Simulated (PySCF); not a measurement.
Core-level calculation, with input and output: C₂H₇BF₂O

The run: core-level calculation of C₂H₇BF₂O. Method and program: delta-SCF UKS SCAN, pcX-2 on the ionised atom, pcseg-1 elsewhere, spin-free X2C (PySCF 2.14.0).

Figures and captions count atoms from 1; the log counts them from 0 in places.

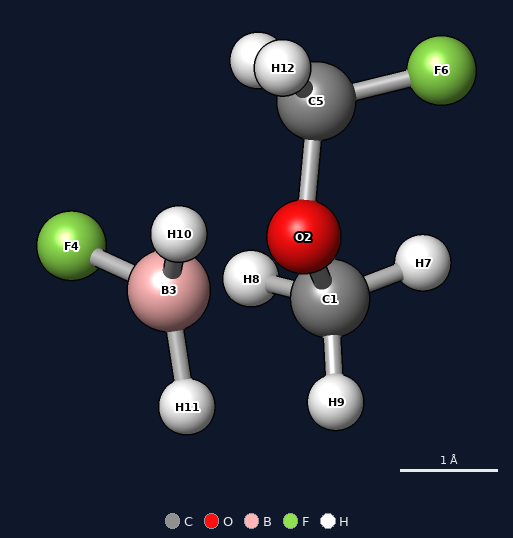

*The structure (ball-and-stick view, seen at a tilt; atoms are numbered from 1 in the order of the input). Sticks are drawn by distance; a stretched bond gets none, so the picture shows separate pieces.*

### The input
```
{"job": {"kind": "xps"}, "charge": 0, "multiplicity": 1}
C     -1.152981    -0.788636    -0.097953
O      0.008162    -0.006505    -0.395392
B      1.470303    -0.642059     0.202655
F      1.322548    -0.488079     1.561755
C     -0.148086     1.373502    -0.175164
F     -1.033600     1.861541    -1.066166
H     -2.017668    -0.336171    -0.598390
H     -1.300416    -0.833444     0.991423
H     -0.961754    -1.791170    -0.493308
H      2.275007     0.113225    -0.316876
H      1.401009    -1.788793    -0.203022
H      0.845698     1.812698    -0.332009
H     -0.522262     1.555123     0.846407
```

The first line tells a small driver script what to run in PySCF; the rest is the geometry in Å.

Launch command:
```bash
OMP_NUM_THREADS=1 python <driver script> task.json out
```

### Output
```
ground state, core basis on atom 0 (C), 150 functions
  cycle   1  E = -380.20745580  |g| = 6.51e-01
  cycle   2  E = -380.10169633  |g| = 1.06e+00
  cycle   3  E = -380.27875266  |g| = 8.76e-02
  cycle   4  E = -380.27999446  |g| = 4.20e-02
  cycle   5  E = -380.28030809  |g| = 1.45e-02
  cycle   6  E = -380.28034425  |g| = 4.01e-03
  cycle   7  E = -380.28034601  |g| = 1.17e-03
  cycle   8  E = -380.28034555  |g| = 4.14e-04
  E(ground) = -380.28054116 Eh
hole in C 1s of atom 0
  cycle   1  E = -368.95206093  |g| = 1.50e+00
  cycle   2  E = -366.55995835  |g| = 2.40e+00
[... 81 cycles left out ...]
  cycle   1  E = -353.93676363  |g| = 2.58e+00
  cycle   2  E = -352.22383695  |g| = 2.59e+00
  cycle   3  E = -354.26255558  |g| = 1.06e+00
  cycle   4  E = -354.79062473  |g| = 3.06e-01
  cycle   5  E = -354.80649346  |g| = 1.98e-01
  cycle   6  E = -354.81740145  |g| = 7.71e-02
  cycle   7  E = -354.81950276  |g| = 1.75e-02
  cycle   8  E = -354.81960410  |g| = 5.08e-03
  cycle   9  E = -354.81961339  |g| = 1.13e-03
  cycle  10  E = -354.81961410  |g| = 3.67e-04
  E(ion) = -354.82795316 Eh   <S^2> = 0.7570   hole on atom = 1.000   binding energy = 693.869 eV
```

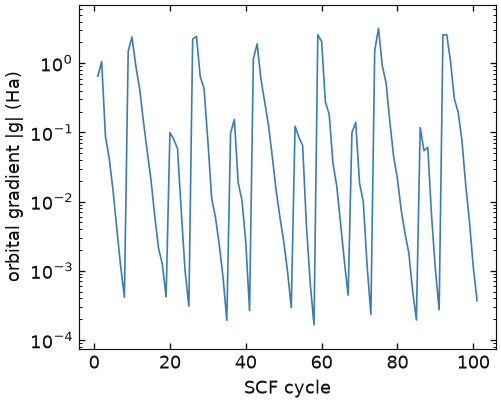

*Convergence of the self-consistent field: orbital gradient |g| against the SCF cycle.*

All cycles printed in the log are drawn one after another.

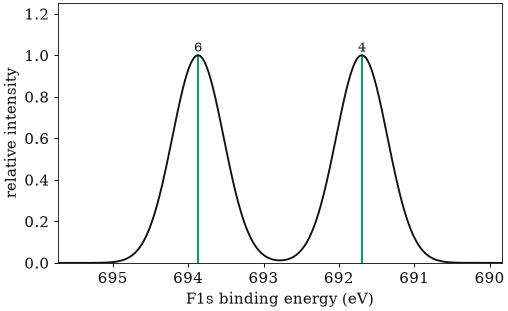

*F1s binding energies by ΔSCF of the atoms computed, labelled by atom number, with a Gaussian envelope of 0.8 eV full width.*

They run from 691.70 eV (atom 4) to 693.87 eV (atom 6).

### Results in brief

```tsv
quantity	value
outcome	converged
hardware	1 CPU thread, shared host
wall time	48 s
peak memory	0.53 GiB
```

Hardware used: one thread of Arm Neoverse V1. The machine was shared with other jobs.
